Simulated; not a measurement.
# Run report: AlNH₃BrCl₂, geometry relaxation

AlNH₃BrCl₂, computed with RKS revPBE/def2-SVP.

It belongs to a series of runs on one base structure; here: end point A relaxed. Figures and captions count atoms from 1; the log counts them from 0 in places.

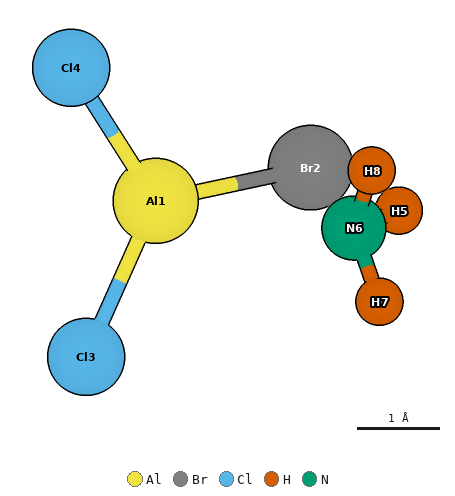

**Figure 1.** The input geometry (ball-and-stick view, seen at a tilt; atoms are numbered from 1 in the order of the input). Sticks mark near contacts.

Input
```yaml
crystal:
  periodic: [false, false, false]
  atoms:
    - { symbol: Al, position_ang: [-0.920879, -0.516923, -1.307318] }
    - { symbol: Br, position_ang: [0.527307, 1.205918, -2.073299] }
    - { symbol: Cl, position_ang: [-0.351188, -2.526729, -1.592598] }
    - { symbol: Cl, position_ang: [-2.900483, -0.022009, -0.777787] }
    - { symbol: H, position_ang: [1.169028, 0.967294, 0.659662] }
    - { symbol: "N", position_ang: [0.720847, 0.309069, 1.307371] }
    - { symbol: H, position_ang: [1.458436, -0.275114, 1.719207] }
    - { symbol: H, position_ang: [0.296833, 0.858594, 2.064762] }
basis:
  gaussian: { orbitals: def2-SVP }
hamiltonian:
  xc: revpbe
relax:
  f_tol: 0.03
  max_steps: 50
```

Run on 2 threads of Intel Xeon @ 2.90GHz (Ice Lake), 16 GiB of memory available, shared host.

Command:
```bash
dft run input.yaml --threads 2 --pin off --max-ram 3072MiB --backend cpu --events-out ev --progress --plain --runs-dir out
```

The program's output
```
The last accepted step is kept in [file] (removed where the run ends without a failure and the disk answers)
Engine: dft, x86_64-unknown-linux-gnu
Functional definition: revPBE
  parameter kappa = 1.245
  parameter beta = 0.06672455060314922
  exchange = pbe_x(kappa = kappa, mu = beta*pi^2/3)
  correlation = pbe_c(beta = beta)
1274 factors; their error is unknown
mean field evaluation 1: about -103194.6546 eV, gradient 5.7e1 eV
mean field evaluation 2: about -103157.6537 eV, gradient 1.1e2 eV
mean field evaluation 4: about -103201.2427 eV, gradient 6.2e0 eV
mean field evaluation 8: about -103201.3303 eV, gradient 1.5e-1 eV
mean field evaluation 16: about -103201.2233 eV, gradient 1.0e-4 eV
mean field -103201.22328408 eV, -3792.5750033883 hartree, gradient 7.5e-5 eV, S^2 0.000000; 0 other end points of the search recorded, 0 dependent functions left out
the calculation of the forces begins
reference -103201.22333434 eV, -3792.5750052354 hartree; 46, 46 occupied and 69, 69 virtual orbitals, 1274 factors
relax step   1: F+E_penalty+E_count = -103201.22328408 eV  Δ(F+E_penalty+E_count) = +0.000e0 eV  max|allowed force component| = 9.833e-1 eV/Å  Δτ_max = 0.0000 Å  (27 SCF iters, accepted)
these checks for a lower state are left out or cut short: starts, cluster_reference, orbital_swaps, neighbouring_geometries, increment
1274 factors; their error is unknown
mean field -103201.52509234 eV, -3792.5860946374 hartree, gradient 1.8e-5 eV, S^2 0.000000; 0 other end points of the search recorded, 0 dependent functions left out
the calculation of the forces begins
reference -103201.52514112 eV, -3792.5860964301 hartree; 46, 46 occupied and 69, 69 virtual orbitals, 1274 factors
relax step   2: F+E_penalty+E_count = -103201.52509234 eV  Δ(F+E_penalty+E_count) = -3.018e-1 eV  max|allowed force component| = 6.292e-1 eV/Å  Δτ_max = 0.1943 Å  (28 SCF iters, accepted)
these checks for a lower state are left out or cut short: starts, cluster_reference, orbital_swaps, neighbouring_geometries, increment
1274 factors; their error is unknown
mean field evaluation 32: about -103201.8114 eV, gradient 1.5e-5 eV
mean field -103201.81138815 eV, -3792.5966158141 hartree, gradient 1.5e-5 eV, S^2 0.000000; 0 other end points of the search recorded, 0 dependent functions left out
the calculation of the forces begins
reference -103201.81143535 eV, -3792.5966175490 hartree; 46, 46 occupied and 69, 69 virtual orbitals, 1274 factors
relax step   3: F+E_penalty+E_count = -103201.81138815 eV  Δ(F+E_penalty+E_count) = -2.863e-1 eV  max|allowed force component| = 9.404e-1 eV/Å  Δτ_max = 0.1941 Å  (29 SCF iters, accepted)
these checks for a lower state are left out or cut short: starts, cluster_reference, orbital_swaps, neighbouring_geometries, increment
1274 factors; their error is unknown
mean field -103202.09740765 eV, -3792.6071268370 hartree, gradient 1.3e-5 eV, S^2 0.000000; 0 other end points of the search recorded, 0 dependent functions left out
the calculation of the forces begins
reference -103202.09745355 eV, -3792.6071285237 hartree; 46, 46 occupied and 69, 69 virtual orbitals, 1274 factors
relax step   4: F+E_penalty+E_count = -103202.09740765 eV  Δ(F+E_penalty+E_count) = -2.860e-1 eV  max|allowed force component| = 9.830e-1 eV/Å  Δτ_max = 0.1946 Å  (28 SCF iters, accepted)
these checks for a lower state are left out or cut short: starts, cluster_reference, orbital_swaps, neighbouring_geometries, increment
1274 factors; their error is unknown
mean field -103202.27133815 eV, -3792.6135186652 hartree, gradient 1.4e-5 eV, S^2 0.000000; 0 other end points of the search recorded, 0 dependent functions left out
the calculation of the forces begins
reference -103202.27138315 eV, -3792.6135203187 hartree; 46, 46 occupied and 69, 69 virtual orbitals, 1274 factors
relax step   5: F+E_penalty+E_count = -103202.27133815 eV  Δ(F+E_penalty+E_count) = -1.739e-1 eV  max|allowed force component| = 1.464e0 eV/Å  Δτ_max = 0.1952 Å  (28 SCF iters, accepted)
these checks for a lower state are left out or cut short: starts, cluster_reference, orbital_swaps, neighbouring_geometries, increment
1274 factors; their error is unknown
mean field -103202.39583726 eV, -3792.6180939231 hartree, gradient 1.1e-5 eV, S^2 0.000000; 0 other end points of the search recorded, 0 dependent functions left out
the calculation of the forces begins
reference -103202.39588236 eV, -3792.6180955804 hartree; 46, 46 occupied and 69, 69 virtual orbitals, 1274 factors
relax step   6: F+E_penalty+E_count = -103202.39583726 eV  Δ(F+E_penalty+E_count) = -1.245e-1 eV  max|allowed force component| = 3.848e-1 eV/Å  Δτ_max = 0.1042 Å  (27 SCF iters, accepted)
these checks for a lower state are left out or cut short: starts, cluster_reference, orbital_swaps, neighbouring_geometries, increment
1274 factors; their error is unknown
mean field -103202.41439769 eV, -3792.6187760063 hartree, gradient 1.2e-5 eV, S^2 0.000000; 0 other end points of the search recorded, 0 dependent functions left out
the calculation of the forces begins
reference -103202.41444275 eV, -3792.6187776620 hartree; 46, 46 occupied and 69, 69 virtual orbitals, 1274 factors
relax step   7: F+E_penalty+E_count = -103202.41439769 eV  Δ(F+E_penalty+E_count) = -1.856e-2 eV  max|allowed force component| = 8.706e-2 eV/Å  Δτ_max = 0.0599 Å  (26 SCF iters, accepted)
these checks for a lower state are left out or cut short: starts, cluster_reference, orbital_swaps, neighbouring_geometries, increment
1274 factors; their error is unknown
mean field evaluation 64: about -103202.4165 eV, gradient 3.3e-5 eV
mean field -103202.41652561 eV, -3792.6188542056 hartree, gradient 1.2e-5 eV, S^2 0.000000; 0 other end points of the search recorded, 0 dependent functions left out
the calculation of the forces begins
reference -103202.41657068 eV, -3792.6188558620 hartree; 46, 46 occupied and 69, 69 virtual orbitals, 1274 factors
relax step   8: F+E_penalty+E_count = -103202.41652561 eV  Δ(F+E_penalty+E_count) = -2.128e-3 eV  max|allowed force component| = 4.810e-2 eV/Å  Δτ_max = 0.0171 Å  (27 SCF iters, accepted)
these checks for a lower state are left out or cut short: starts, cluster_reference, orbital_swaps, neighbouring_geometries, increment
1274 factors; their error is unknown
mean field -103202.41905289 eV, -3792.6189470814 hartree, gradient 1.2e-5 eV, S^2 0.000000; 0 other end points of the search recorded, 0 dependent functions left out
the calculation of the forces begins
reference -103202.41909803 eV, -3792.6189487405 hartree; 46, 46 occupied and 69, 69 virtual orbitals, 1274 factors
relax step   9: F+E_penalty+E_count = -103202.41905289 eV  Δ(F+E_penalty+E_count) = -2.527e-3 eV  max|allowed force component| = 2.176e-2 eV/Å  Δτ_max = 0.0447 Å  (26 SCF iters, accepted)
```

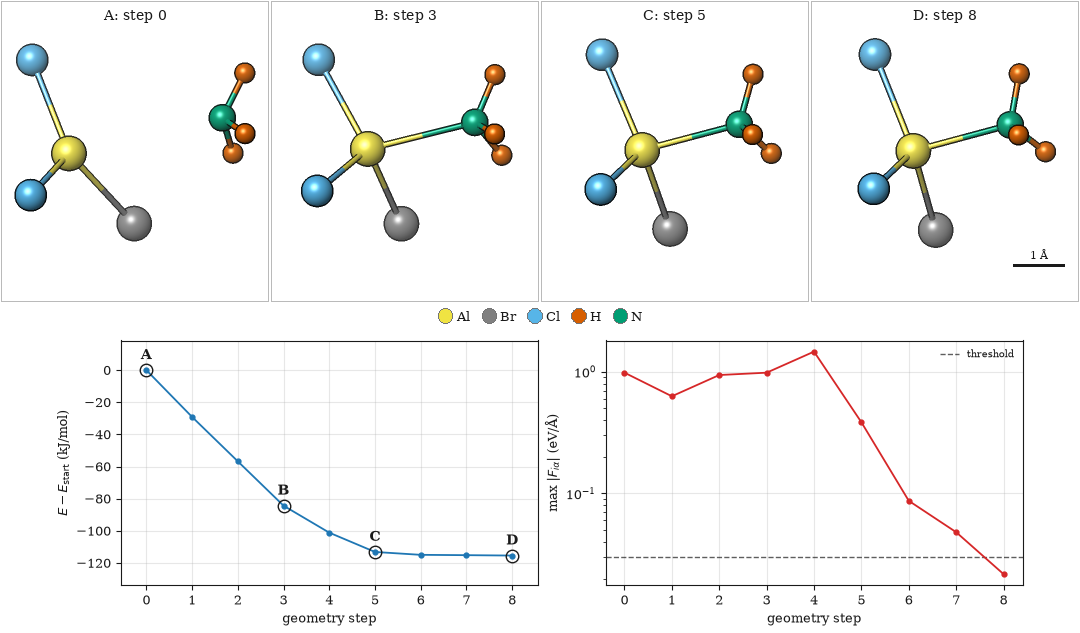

**Figure 2.** Frames of the relaxation (ball-and-stick view, seen at a tilt) above the curves, on which the letters mark them (the first geometry is step 0 here and step 1 in the log).

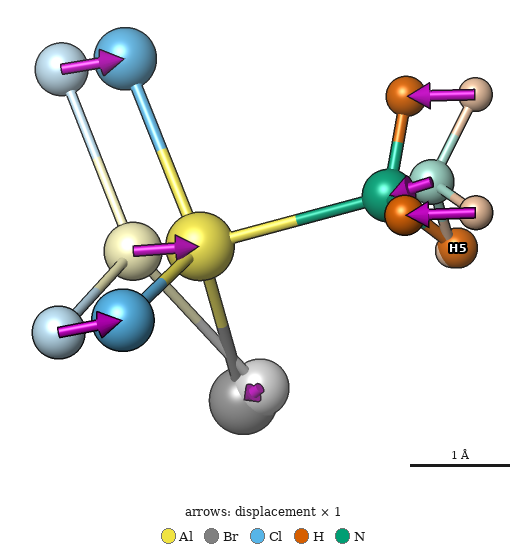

**Figure 3.** Start (faint) and end (solid) with the displacements as pink arrows, at true length (ball-and-stick view, seen at a tilt). The two geometries are laid on each other by the best rigid fit. After 8 geometry steps the energy has fallen by 115.4 kJ/mol. The largest force component goes from 0.98 to 0.022 eV/Å. The atom that moves furthest after the best rigid fit is H7 (0.72 Å). Largest moves by element: H 0.72 Å, Al 0.68 Å, Cl 0.67 Å, N 0.48 Å, Br 0.25 Å. Among the contacts that change: Al1–N6 3.196 → 2.055 Å, Al1–Br2 2.377 → 2.305 Å, Al1–Cl3 2.108 → 2.145 Å, H5–N6 1.026 → 1.031 Å. New bonds form: Al1–N6 (3.20 → 2.05 Å). Among the angles that change: Cl3–Al1–Cl4 120.8° → 116.3°, Br2–Al1–Cl3 118.9° → 116.7°. (Atoms are counted from 1 in the order of the input.)

```
1274 factors; their error is unknown
mean field -103202.41905289 eV, -3792.6189470814 hartree, gradient 1.2e-5 eV, S^2 0.000000; 1 other end points of the search recorded, 0 dependent functions left out
the calculation of the forces begins
reference -103202.41909803 eV, -3792.6189487405 hartree; 46, 46 occupied and 69, 69 virtual orbitals, 1274 factors
Total energy: -103202.41909803 eV, -3792.6189487405 hartree
Atom 0 at    -0.503806    -0.240954    -0.843688 Å, force    -0.000068     0.004710    -0.014224 eV/Å
Atom 1 at     0.481454     1.236460    -2.313548 Å, force    -0.001319     0.002729    -0.012157 eV/Å
Atom 2 at     0.010181    -2.311539    -1.070957 Å, force     0.003816    -0.005750     0.004438 eV/Å
Atom 3 at    -2.527143     0.179767    -0.267176 Å, force    -0.003699     0.002064     0.006627 eV/Å
Atom 4 at     1.188226     0.969446     0.724836 Å, force     0.004451     0.003369     0.004526 eV/Å
Atom 5 at     0.498264     0.220613     0.889511 Å, force     0.004614    -0.002447     0.021764 eV/Å
Atom 6 at     1.004012    -0.598995     1.258932 Å, force    -0.001226    -0.004994    -0.006362 eV/Å
Atom 7 at    -0.151287     0.545302     1.622089 Å, force    -0.006568     0.000320    -0.004612 eV/Å
Dipole moment:     0.635755     0.283814     1.127618 e Å
```

Trajectory as extended XYZ (Å, eV, eV/Å), 9 frames, from step=1 to step=9
```
8
Properties=species:S:1:pos:R:3:forces:R:3 step=1 energy=-103201.22328
Al   -0.9209   -0.5169   -1.3073    0.9833   0.9043   0.2646
Br    0.5273    1.2059   -2.0733   -0.6395  -0.6888   0.1206
Cl   -0.3512   -2.5267   -1.5926   -0.0024  -0.0143   0.0013
Cl   -2.9005   -0.0220   -0.7778   -0.0173  -0.0016   0.0069
H     1.1690    0.9673    0.6597    0.1349   0.1089   0.0754
N     0.7208    0.3091    1.3074   -0.4698  -0.2998  -0.4888
H     1.4584   -0.2751    1.7192    0.0030  -0.0037   0.0104
H     0.2968    0.8586    2.0648    0.0077  -0.0052   0.0096
8
Properties=species:S:1:pos:R:3:forces:R:3 step=2 energy=-103201.52509
Al   -0.8104   -0.4530   -1.1608    0.5068   0.3254   0.5872
Br    0.5059    1.1870   -2.0811   -0.0715  -0.0246  -0.1504
Cl   -0.3031   -2.4755   -1.5120    0.0576  -0.0485   0.0628
Cl   -2.8246    0.0025   -0.7056   -0.0260   0.0323   0.0892
H     1.1850    0.9880    0.6496   -0.0608  -0.1265   0.1879
N     0.6614    0.2848    1.2010   -0.2340  -0.0353  -0.6292
H     1.3662   -0.3309    1.6313   -0.0646  -0.0829  -0.0851
H     0.2195    0.7972    1.9776   -0.1074  -0.0399  -0.0624
8
Properties=species:S:1:pos:R:3:forces:R:3 step=3 energy=-103201.81139
Al   -0.7011   -0.3897   -1.0134    0.1285  -0.1682   0.9404
Br    0.4939    1.1789   -2.0939    0.3465   0.5003  -0.4570
Cl   -0.2542   -2.4251   -1.4284    0.1152  -0.0380   0.1352
Cl   -2.7493    0.0271   -0.6303    0.0099   0.0649   0.1677
H     1.1874    0.9975    0.6304   -0.4590  -0.5933   0.3772
N     0.6007    0.2567    1.0986    0.2139   0.4336  -0.7402
H     1.2792   -0.3835    1.5459   -0.1529  -0.1213  -0.2303
H     0.1434    0.7382    1.8911   -0.2021  -0.0780  -0.1930
8
Properties=species:S:1:pos:R:3:forces:R:3 step=4 energy=-103202.09741
Al   -0.5927   -0.3275   -0.8643   -0.2239  -0.4854   0.8156
Br    0.4935    1.1836   -2.1099    0.4914   0.6922  -0.5925
Cl   -0.1983   -2.3747   -1.3358    0.1668   0.0027   0.2071
Cl   -2.6716    0.0558   -0.5448    0.0730   0.0949   0.2351
H     1.1724    0.9929    0.5990   -0.8205  -0.9830   0.4440
N     0.5369    0.2247    0.9969    0.8155   0.9253  -0.4034
H     1.1941   -0.4356    1.4574   -0.2311  -0.1382  -0.3742
H     0.0655    0.6810    1.8015   -0.2712  -0.1085  -0.3317
8
Properties=species:S:1:pos:R:3:forces:R:3 step=5 energy=-103202.27134
Al   -0.4974   -0.2714   -0.7354   -0.7937  -0.4321  -1.1591
Br    0.5223    1.2303   -2.1636    0.1061   0.1366  -0.0883
Cl   -0.0864   -2.3311   -1.1819    0.1256   0.0449   0.1904
Cl   -2.5799    0.1185   -0.3858    0.1024   0.0644   0.1940
H     1.1373    0.9615    0.5841   -0.2973  -0.3267   0.0607
N     0.4779    0.2024    0.8809    1.1139   0.6573   1.4642
H     1.0817   -0.5189    1.3257   -0.2162  -0.0310  -0.3233
H    -0.0555    0.6088    1.6761   -0.1407  -0.1133  -0.3385
8
Properties=species:S:1:pos:R:3:forces:R:3 step=6 energy=-103202.39584
Al   -0.5261   -0.2671   -0.8355   -0.0287  -0.0148  -0.0519
Br    0.5247    1.2574   -2.2395   -0.0804  -0.0954   0.0446
Cl   -0.0211   -2.3366   -1.1146   -0.0066   0.0890   0.0200
Cl   -2.5638    0.1597   -0.3050    0.0886  -0.0057  -0.0123
H     1.1492    0.9559    0.6359   -0.0404  -0.0483   0.0133
N     0.4828    0.2046    0.8889    0.2807   0.1691   0.3848
H     1.0486   -0.5540    1.3080   -0.1037  -0.0496  -0.2013
H    -0.0943    0.5802    1.6618   -0.1096  -0.0443  -0.1973
8
Properties=species:S:1:pos:R:3:forces:R:3 step=7 energy=-103202.41440
Al   -0.5185   -0.2589   -0.8343    0.0677   0.0871  -0.0570
Br    0.5099    1.2489   -2.2601   -0.0568  -0.0530  -0.0124
Cl   -0.0038   -2.3257   -1.0847   -0.0032   0.0091   0.0117
Cl   -2.5453    0.1682   -0.2785    0.0128  -0.0054   0.0060
H     1.1762    0.9695    0.6799   -0.0054  -0.0113   0.0178
N     0.4968    0.2203    0.8861    0.0015  -0.0087   0.0345
H     1.0191   -0.5840    1.2653    0.0016  -0.0185  -0.0034
H    -0.1346    0.5619    1.6263   -0.0182   0.0009   0.0028
8
Properties=species:S:1:pos:R:3:forces:R:3 step=8 energy=-103202.41653
Al   -0.5137   -0.2526   -0.8387    0.0393   0.0481  -0.0260
Br    0.5022    1.2458   -2.2750   -0.0348  -0.0258  -0.0273
Cl    0.0027   -2.3208   -1.0771   -0.0040   0.0035   0.0026
Cl   -2.5383    0.1725   -0.2714    0.0048  -0.0039  -0.0007
H     1.1793    0.9685    0.6930    0.0071   0.0036   0.0109
N     0.4962    0.2198    0.8854    0.0052  -0.0029   0.0284
H     1.0126   -0.5894    1.2613    0.0055  -0.0254   0.0015
H    -0.1411    0.5563    1.6226   -0.0231   0.0028   0.0106
8
Properties=species:S:1:pos:R:3:forces:R:3 step=9 energy=-103202.41905
Al   -0.5038   -0.2410   -0.8437   -0.0001   0.0047  -0.0142
Br    0.4815    1.2365   -2.3135   -0.0013   0.0027  -0.0122
Cl    0.0102   -2.3115   -1.0710    0.0038  -0.0057   0.0044
Cl   -2.5271    0.1798   -0.2672   -0.0037   0.0021   0.0066
H     1.1882    0.9694    0.7248    0.0045   0.0034   0.0045
N     0.4983    0.2206    0.8895    0.0046  -0.0024   0.0218
H     1.0040   -0.5990    1.2589   -0.0012  -0.0050  -0.0064
H    -0.1513    0.5453    1.6221   -0.0066   0.0003  -0.0046
```

Results in brief

- outcome: converged
- total energy: −103202.4191 eV
- mean-field energy: −103202.4191 eV
- largest force (length of the vector) at the end: 0.022 eV/Å
- wall time: 22 s (CPU time 42 s)
- peak memory: 0.2 GiB
